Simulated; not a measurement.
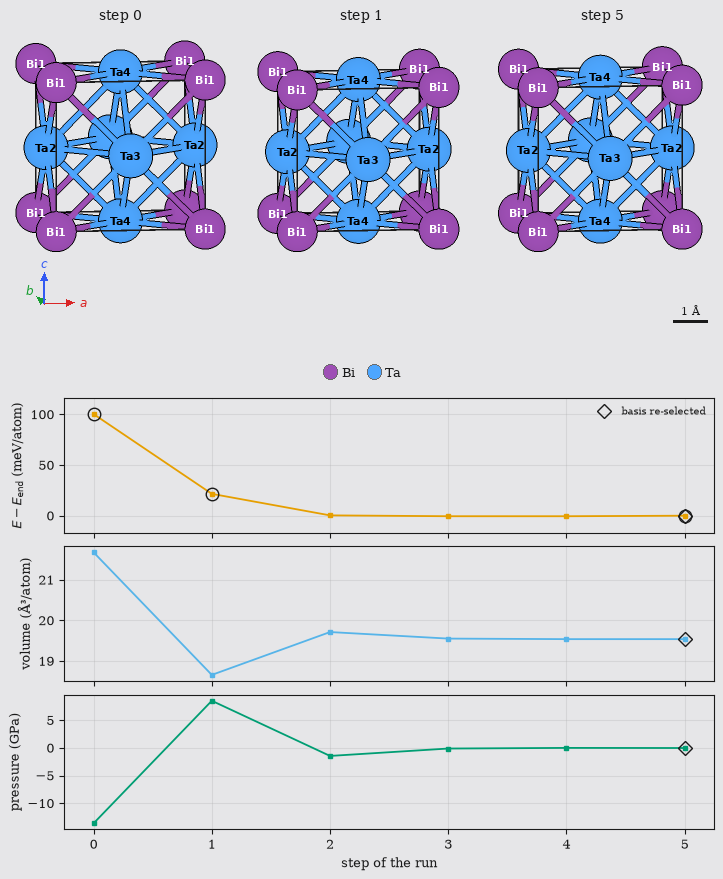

Frames of a relaxation of a crystal of Ta3Bi (a generated structure, set up in Pm-3m), marked on the history of the run. Style: ball-and-stick. Shown: the cell of the calculation, from a free direction.

The start is a swapped structure.

Method: DFT, PAW plane waves, PBE.

Input file:
```yaml
crystal:
  lattice:
    - [4.426045, 0.0, 0.0]
    - [0.0, 4.426045, 0.0]
    - [0.0, 0.0, 4.426045]
  atoms:
    - { symbol: Bi, position: [0.0, 0.0, 0.0] }
    - { symbol: Ta, position: [0.0, 0.5, 0.5] }
    - { symbol: Ta, position: [0.5, 0.0, 0.5] }
    - { symbol: Ta, position: [0.5, 0.5, 0.0] }
  symmetry: { tolerance: 0.0003 }
kpoints:
  mp_grid: { grid: [8, 8, 8], shift: [0, 0, 0] }
magnetization:
  spin_polarized: false
scf:
  occupations: { method: fermi_dirac }
  lower_state_search: "off"
hamiltonian:
  pseudopotentials: { kind: paw }
  xc: pbe
basis:
  ecutwfc: 420
  fft_grid_basis: typed
relax:
  max_steps: 60
  cell: { p_target: 0.0 }
output:
  forces: true
  stress: true
  eigenvalues: true
  bader: true
  populations: true
  elf: true
  write_potential: true
  volumetric_format: npy
  dos:
    e_range: [-12, 8]
    de: 0.05
    projected: { site_lists: { Bi: [Bi], Ta: [Ta] } }
  write_density: true
checkpoint:
  read: saved_state
```

Run as
```bash
dft run input.yaml --threads 2 --pin off --max-ram 3584MiB --backend cpu --events-out ev --progress --plain --runs-dir out
```

Question: What happens along the run?

Answer: The energy falls by 100 meV per atom in 4 accepted moves (5 points after the start). All forces vanish by symmetry, so only the cell relaxes. The pressure goes from −13.62 to −0.02 GPa. The SCF was repeated once at an unchanged geometry on a basis and grid sized afresh for the cell, which shifted the energy by 0.5 meV per atom at most. The atoms keep their places relative to the cell (all moves are under 0.005 Å). The drawn cell changes as follows: a = b = c 4.426 → 4.275 Å (−3.4 %); the volume changes by −9.9 %. Among the contacts that change: Bi1–Ta2 3.130 → 3.023 Å, Ta2–Ta3 3.130 → 3.023 Å. The space group stays Pm-3m (No. 221). The run took of the order of 50 core-seconds on a shared host. From step 0 to 1: volume −13.9 %, energy −78.7 meV per atom. From step 1 to 5: volume +4.7 %, energy −21.6 meV per atom.

```tsv
step	E − E(0), meV/atom	pressure, GPa	volume, Å³/atom	note
0	0.00	-13.62	21.676	
1	-78.72	8.51	18.658	
2	-99.97	-1.45	19.713	
3	-100.82	-0.12	19.552	
4	-100.83	0.00	19.539	
5	-100.29	-0.02	19.539	same geometry, new basis
```
